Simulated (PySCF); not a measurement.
**C₃H₉AlOS: density, localisation and related maps**

The calculation's input:

```
{"job": {"kind": "nmr", "xc": "PBE0", "basis": "pcSseg-1"}, "charge": 0, "multiplicity": 1}
C     -2.781502    -0.320720     1.023488
C     -2.212727     0.620227    -0.028902
O     -0.820031     0.496208    -0.113595
Al     0.806977     0.311142    -0.080295
S      1.905755    -0.833701    -1.605919
C      3.584629    -0.569301    -0.921082
H     -3.861559    -0.211681     1.076914
H     -2.349763    -0.092329     1.995376
H     -2.538208    -1.349511     0.767419
H     -2.643715     0.390120    -1.009460
H     -2.454982     1.658516     0.226085
H      1.626870     0.959244     1.031188
H      4.184947    -0.070302    -1.675314
H      3.535165     0.042389    -0.017173
H      4.013728    -1.539277    -0.690642
```

Command:

```sh
OMP_NUM_THREADS=1 python probes_run.py task.json out
```

Geometry: GFN2-xTB.

All numbers below come from PySCF 2.14.0, PBE0/pcSseg-1, SCF density, gas phase, non-relativistic.

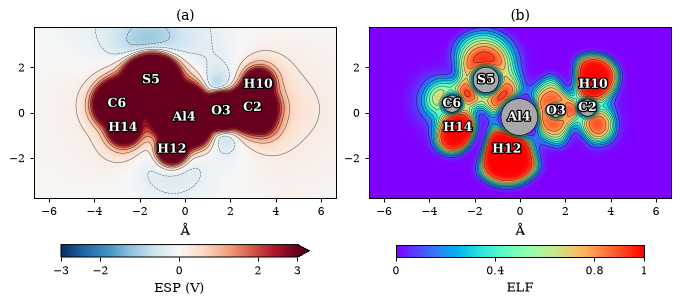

Figure 1. (a) molecular electrostatic potential; (b) electron localisation function on the plane of atoms O3, Al4 and S5. Grey discs cover the atomic cores in the ELF map.

Question: Read the bonding off the picture.

Answer: Atoms in the plane: C, O, Al, S and H. C–O (1.40 Å): the ELF peaks at about 0.90 between the atoms (a polar covalent bond). Al–O (1.64 Å): the ELF peaks at about 0.80 in the valence shell of O, 0.5 Å from its nucleus, and is about 0.30 at the midpoint. C–S (1.83 Å): the ELF peaks at about 0.90 between the atoms; localised, covalent bonding. Al–S (2.20 Å): the ELF peaks at about 0.90 in the valence shell of S, 1.0 Å from its nucleus, and is about 0.90 at the midpoint. C–H (1.10 Å): the ELF climbs to about 1 towards the hydrogen, as it does in any bond to H (an ordinary covalent bond to hydrogen). The ELF also peaks beside O3 and S5, away from the bonds: lone-pair regions. In this plane, outside the dense part of the molecule, the potential is most negative (−1.1 V) near S5.

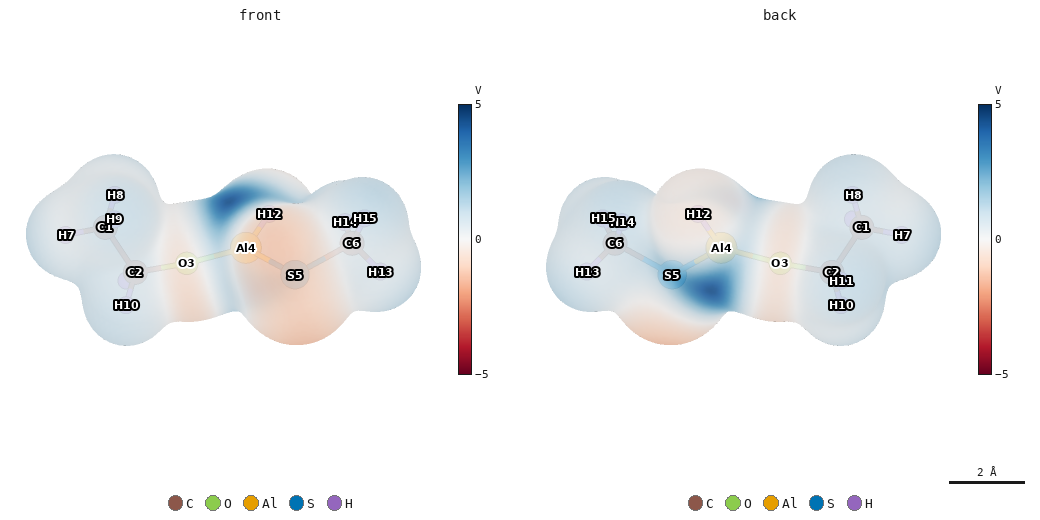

Figure 2. The electrostatic potential painted on the density surface at 0.004 e/bohr³, seen from the front and from behind; red is negative and blue positive.

Question: Describe the electrostatic potential map.

Answer: The most negative region (about −1.2 V, or −28 kcal/mol for a unit charge) lies over S5, the most positive (about +3.9 V, or +90 kcal/mol for a unit charge) over Al4.

Question: What dipole moment does the calculation give?

Answer: Its dipole moment is 1.52 D.

Cost: the PBE0/pcSseg-1 NMR shielding run behind this (15 atoms in its input) needed 65 s (wall time) on one thread of Intel Xeon at 2.5 GHz, with a peak memory of 0.73 GiB. The host was shared, so the time is rough.
